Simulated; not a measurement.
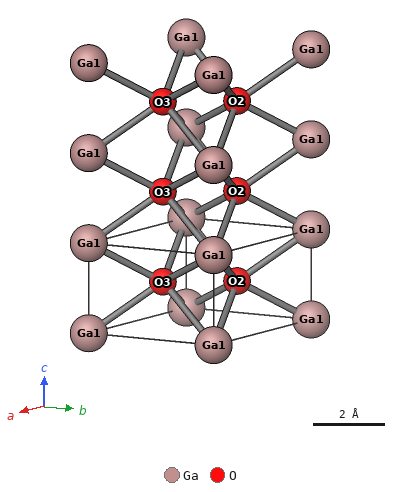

Fig. 1: The structure as given in the input (ball-and-stick view of the cell of the calculation, repeated 1 × 1 × 3, seen at an oblique angle; atoms are numbered from 1 in the order of the input).

GaO2: single-point calculation

GaO2 (P-3m1, 3 atoms in the cell), computed with DFT PBE, scalar-relativistic, plane waves, PAW, no spin polarisation.

The structure was made by swapping elements on the sites of another compound; it need not be a known phase. It belongs to a series of runs on one base structure; here: YCd2 type (P-3m1, No. 164). Figures and captions count atoms from 1; the log counts them from 0 in places.

## Output
```
Engine: dft, aarch64-unknown-linux-gnu
Pseudopotentials: kind: paw
Pseudopotential: Ga, paw, valence charge 13, recommended cutoff 420 eV (normal), Ga.paw
Pseudopotential: O, paw, valence charge 6, recommended cutoff 420 eV (normal), O.paw
Functional definition: PBE
  parameter kappa = 0.804
  parameter beta = 0.06672455060314922
  exchange = pbe_x(kappa = kappa, mu = beta*pi^2/3)
  correlation = pbe_c(beta = beta)
Crystal: 3 atoms, lattice volume = 31.735 Å³
Basis set: ecut = 420 eV, 621 PW (Γ), exchange–correlation on 50×50×36 points (8 copies of the dense FFT grid, shifted against one another)
Bands: 17, of which v1, the nominal top of the filled ones, is band 13 counted from 1 (12 counted from 0)
Symmetry: 12 space group operations
Space group: P-3m1 (ITA 164), of the structure as read, at distance tolerance 3.2e-5 Å
k-points: 34 of 216
Non-local potential: Ga, projectors of the file, l = 0: 2, l = 1: 2, l = 2: 3, l = 3: 1
Non-local potential: O, projectors of the file, l = 0: 2, l = 1: 2, l = 2: 1
PAW form: soft (Blöchl's): semilocal exchange-correlation on the pseudo side does not see the compensation charge
PAW one-centre angular grid: Ga, 590 points (default); XC on 64 Gauss nodes
PAW one-centre angular grid: O, 110 points (default); XC on 64 Gauss nodes
Initial density: superposition of atomic densities (neutral atoms: chi_scale 0, normalization atom), corrected by the library's trained network
Initial wavefunctions: pseudopotential atomic-orbital guess
Functional: x = pbe(κ = 0.804, μ = 0.2195149727645171), c = pbe(β = 0.06672455060314922)
SCF iter   1: F=—  HF=-4911.629750 eV  |F-HF|=—  |Δ(HF+E_count)|=         —  Δρ=6.24e-3  dr2=4.76e-3  ethr=1.77e-3  ⟨swp⟩=4.7  Hψ=2461  notcnv=0
preconditioner: auto → none  [metal: Δε(μ)=0.028 eV  Ē_g=15.358 eV  σ=0.100 eV  W_gap=0.16  n_scr=8 (ndim 8)  ℏωp=33.0 eV  f_vac=0.000  D(μ)=1.59/eV (n_scr^D=8)  sad-step TF]
SCF iter   2: F=—  HF=-4911.629173 eV  |F-HF|=—  |Δ(HF+E_count)|=   5.77e-4  Δρ=3.40e-3  dr2=2.14e-3  ethr=1.90e-5  ⟨swp⟩=1.1  Hψ=865  notcnv=0
SCF iter   3: F=—  HF=-4911.628863 eV  |F-HF|=—  |Δ(HF+E_count)|=   3.10e-4  Δρ=7.64e-4  dr2=7.45e-5  ethr=8.57e-6  ⟨swp⟩=2.5  Hψ=1017  notcnv=0
SCF iter   4: F=—  HF=-4911.628811 eV  |F-HF|=—  |Δ(HF+E_count)|=   5.22e-5  Δρ=2.18e-4  dr2=1.68e-5  ethr=2.98e-7  ⟨swp⟩=2.1  Hψ=913  notcnv=0
SCF iter   5: F=—  HF=-4911.628835 eV  |F-HF|=—  |Δ(HF+E_count)|=   2.46e-5  Δρ=8.76e-5  dr2=2.79e-6  ethr=6.70e-8  ⟨swp⟩=2.2  Hψ=907  notcnv=0
SCF iter   6: F=—  HF=-4911.628835 eV  |F-HF|=—  |Δ(HF+E_count)|=   8.56e-7  Δρ=1.80e-5  dr2=1.09e-7  ethr=1.12e-8  ⟨swp⟩=2.0  Hψ=788  notcnv=0
SCF iter   7: F=-4911.628834 eV  HF=-4911.628834 eV  |F-HF|=1.61e-9  |Δ(HF+E_count)|=   5.90e-8  Δρ=1.89e-6  dr2=8.18e-10  ethr=4.00e-10  ⟨swp⟩=4.5  Hψ=2000  notcnv=0
SCF 1 converged in 7 iterations: F = -4911.628834 eV  dr2 = 8.18e-10
  greatest PAW one-centre occupation: 0.996 electrons in one spin orbital (limit 2), on the Ga atom at site 0 (counted from 0), in its partial waves of l = 2
SCF converged after 7 iterations
Free energy (F): -4911.628834 eV
Harris-Foulkes:  -4911.628834 eV  (|F-HF|=1.61e-9)
Internal energy: -4911.621188 eV  (E = F + TS)
E sigma→0 (E₀):  -4911.625011 eV
Entropy (-TS):   -0.007647 eV (-2.549 meV/atom)
Fermi energy:    8.517164 eV
--- Per-component energies (eV) ---
  E_band       = -41.391769
  E_kinetic    = 453.994993
  E_local      = -2190.383202  (includes V_loc(G=0)·N_el)
  E_nonlocal   = 525.591137
  E_hartree    = 949.041687
  E_xc         = -211.754784
  E_vxc        = -239.946637  (∫ρ·V_xc dr)
  E_paw        = -2307.356897  (= ΣΔE_a)
  E_vpaw       = -488.736857  (= ΣTr[D̂ρ^β])
  E_aug_tail   = 0.004368  (compensation charges beyond the density's cutoff)
  E_ewald      = -2130.758490
  E_smearing   = -0.007647  (= −TS)
  E_closure    = 0.000000  (closes the sum)
  Σ components = -4911.628834   (vs F -4911.628834, Δ=0.00e0)
--- Forces (eV/Å), atoms counted from 1 ---
  atom   1  Ga     0.00000000     0.00000000     0.00000000
  atom   2  O      0.00000000    -0.00000000    -0.47558313
  atom   3  O      0.00000000     0.00000000     0.47558313
  max |Σ_I F_I| component: 7.40e-17 eV/Å
--- Stress (GPa, compression-positive) ---
      -16.465522       0.000000       0.000000
        0.000000     -16.465522       0.000000
        0.000000       0.000000      10.301800
  P = ⅓ Tr σ = -7.5431 GPa (-75.431 kbar)
--- Band table (eV; the first three rows and the last of 34) ---
  k-point 0: bands = ["-11.1663", "-7.0713", "-6.6870", "-6.3568", "-6.3568", "-6.2528", "-6.2528", "4.1011", "4.1011", "4.7403", "6.5157", "6.5157", "6.7564", "8.7290", "16.6244", "16.6244", "19.7281"]
  k-point 1: bands = ["-10.9393", "-6.9592", "-6.5637", "-6.3421", "-6.3421", "-6.3102", "-6.3102", "3.8339", "4.2319", "4.2319", "6.8219", "6.8219", "7.1279", "8.1820", "16.6485", "16.6485", "17.9719"]
  k-point 2: bands = ["-10.4311", "-6.7273", "-6.4224", "-6.4224", "-6.3192", "-6.3120", "-6.3120", "2.1753", "4.5122", "4.5122", "7.1454", "7.4931", "7.4931", "8.3887", "14.3972", "16.6543", "16.6543"]
  k-point 33: bands = ["-8.6892", "-8.6892", "-6.2972", "-6.2972", "-6.2535", "-6.2535", "-6.1679", "2.2915", "4.2393", "4.2393", "6.6332", "6.6332", "7.5708", "9.6094", "11.7214", "16.3760", "16.3760"]
```

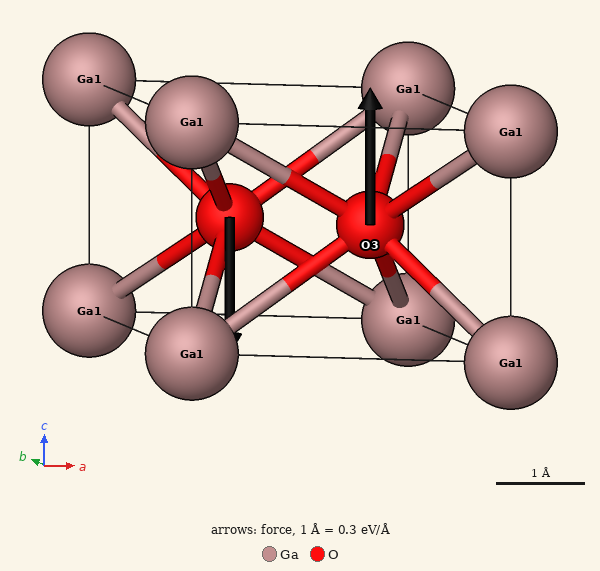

Fig. 2: Forces on the atoms as black arrows (ball-and-stick view of the cell of the calculation, seen slightly off an axis; atoms are numbered from 1 in the order of the input). The largest act on O2, O3 (0.48 eV/Å). The geometry is not a stationary point of this energy.

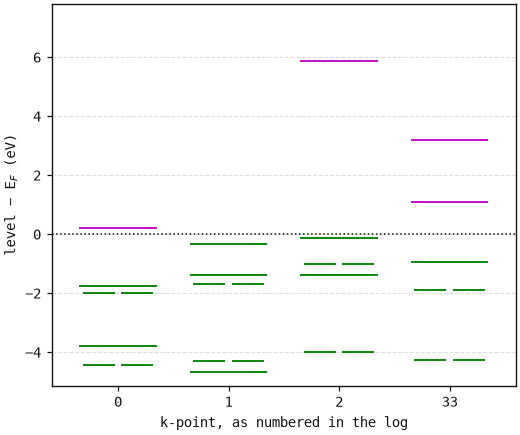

Fig. 3: Kohn–Sham levels near the Fermi level (dotted) at the few k-points that the log prints; levels within 0.02 eV of each other stand side by side. The system is metallic on the full mesh.

This output came from the following input.

## The input
```yaml
crystal:
  lattice:
    - [3.7108352186, 0.0, 0.0]
    - [-1.8554176093, 3.2136775686, 0.0]
    - [0.0, 0.0, 2.6611285366]
  atoms:
    - { symbol: Ga, position: [0.0, 0.0, 0.0] }
    - { symbol: O, position: [0.3333333333, 0.6666666667, 0.4783] }
    - { symbol: O, position: [0.6666666667, 0.3333333333, 0.5217] }
basis:
  ecutwfc: 420
kpoints:
  mp_grid: { grid: [6, 6, 6] }
hamiltonian:
  xc: pbe
scf:
  occupations: { method: gaussian, width: 0.1 }
  lower_state_search: "off"
output:
  forces: true
  stress: true
  eigenvalues: true
```

Launch command:
```bash
dft run input.yaml --threads 1 --pin off --max-ram 2560MiB --backend cpu --events-out ev --progress --plain --runs-dir out
```

## Key numbers

- outcome: converged
- space group (tolerance 0.01 Å): P-3m1 (164)
- electrons treated: 25
- free energy: −4911.6288 eV
- Fermi energy: 8.517 eV
- gap on the k-point mesh: none (metallic)
- pressure: −7.54 GPa
- largest force (length of the vector): 0.476 eV/Å
- hardware: 1 thread of Arm Neoverse V1, 24 GiB of memory available, shared host
- wall time: 1.4 s
- peak memory: 0.28 GiB

## Notes

The cell holds an odd number of electrons but the run has no spin polarisation, so it comes out as a metal.
